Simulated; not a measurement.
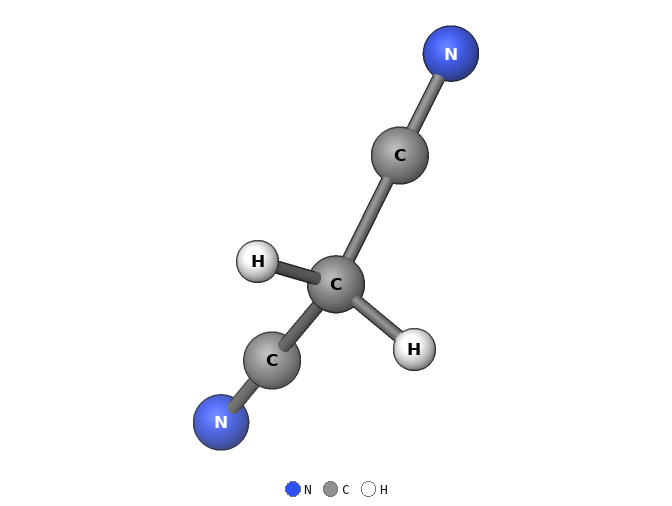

The structure as it stands in the input.

The calculation was set up as follows.

```yaml
crystal:
  periodic: [false, false, false]
  atoms:
    - {symbol: N, position_ang: [-0.585513, -2.221524, 0.657657]}
    - {symbol: C, position_ang: [-0.391036, -1.105500, 0.475461]}
    - {symbol: C, position_ang: [-0.162591, 0.319831, 0.272455]}
    - {symbol: C, position_ang: [0.648097, 0.599815, -0.906256]}
    - {symbol: N, position_ang: [1.284279, 0.846981, -1.828594]}
    - {symbol: H, position_ang: [0.333967, 0.733071, 1.155917]}
    - {symbol: H, position_ang: [-1.127204, 0.827317, 0.173349]}
basis:
  gaussian: {orbitals: def2-SVP}
hamiltonian: {xc: {name: PBE}}
md: {timestep: 0.5 fs, n_steps: 20, ensemble: nve, temperature: 700, initial_velocities: maxwell_boltzmann, seed: 394}
```

Command:

```sh
dft run in.yaml --threads 4 --pin off --events-out ev --progress --plain --max-ram 10444MiB
```

What the program printed (its end):

```
mean field -6109.86903076 eV, -224.5335454623 hartree, gradient 1.3e-5 eV, S^2 0.000000; 1 other end points of the search recorded, 0 dependent functions left out
the calculation of the forces begins
reference -6109.86905509 eV, -224.5335463565 hartree; 17, 17 occupied and 63, 63 virtual orbitals, 934 factors
md step    20: t =    10.00 fs  T =   600.7 K  F+E_penalty+E_count = -6109.86903076 eV  E_kin = 0.388222 eV  conserved = -6109.48080868 eV  (27 SCF iters)
Total energy: -6109.86905509 eV, -224.5335463565 hartree
Atom 0 at    -0.591496    -2.236787     0.655834 Å, force    -0.327950    -2.167112     0.321929 eV/Å
Atom 1 at    -0.359812    -1.128855     0.442480 Å, force     0.277322     2.969574    -0.376463 eV/Å
Atom 2 at    -0.169829     0.340421     0.270828 Å, force    -0.978903     0.416770     1.500543 eV/Å
Atom 3 at     0.656296     0.702293    -0.861377 Å, force    -0.324793    -0.592518     0.118057 eV/Å
Atom 4 at     1.272756     0.771313    -1.844435 Å, force     0.611700     0.433114    -0.733357 eV/Å
Atom 5 at     0.257421     0.766951     1.238745 Å, force    -0.119138    -0.399619    -0.685665 eV/Å
Atom 6 at    -1.190906     0.868837     0.213589 Å, force     0.861762    -0.660210    -0.145044 eV/Å
Dipole moment:    -0.272037     0.560224     0.459253 e Å
```

The calculation finished and met its thresholds.

Time and hardware: the run behind this (7 atoms in its input) took 11 s (wall time) on 4 threads of Arm Neoverse V1. The host was shared, so the time is rough. The program was a development build.
